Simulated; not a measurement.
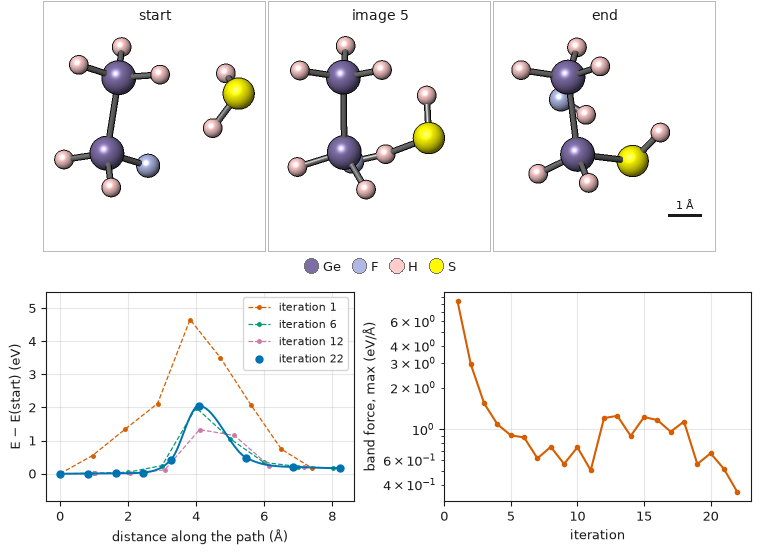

A nudged-elastic-band calculation for Ge2H7SF, made up at the start of Ge₂H₅F and H2S. Images are numbered from 0 (start) to 8 (end). The plot follows the band through its iterations. Style: ball-and-stick. Shown at a tilt.

Computed with RHF/def2-SVP. Settings: 7 movable images; climbing image; force threshold 0.5 eV/Å; iteration limit 60; starting path through a guess of the saddle point.

Judge this run.

Answer. The run met only a loose threshold, so the barrier can't be trusted yet. The band converged in 22 iterations. The largest component of the band force went from 8.4 to 0.35 eV/Å. The climbing image converged on the top of the path. Its curvatures weren't checked. The force threshold is so loose that the height of the top is at best an upper bound. The first iteration put the highest image at 4.66 eV. The energy climbs by 2.05 eV to image 5 and then falls by 1.88 eV, so the end point sits at +0.17 eV.

Limits of the set-up: the start holds two separate molecules, 2.3 Å apart at their closest, whose relative position is a soft coordinate and is computed without a dispersion correction; Hartree-Fock leaves out electron correlation.

Cost: 2.6 min on 4 threads of Intel(R) Xeon(R) 6975P-C (Granite Rapids), with other jobs on the host, peak memory 0.42 GiB.
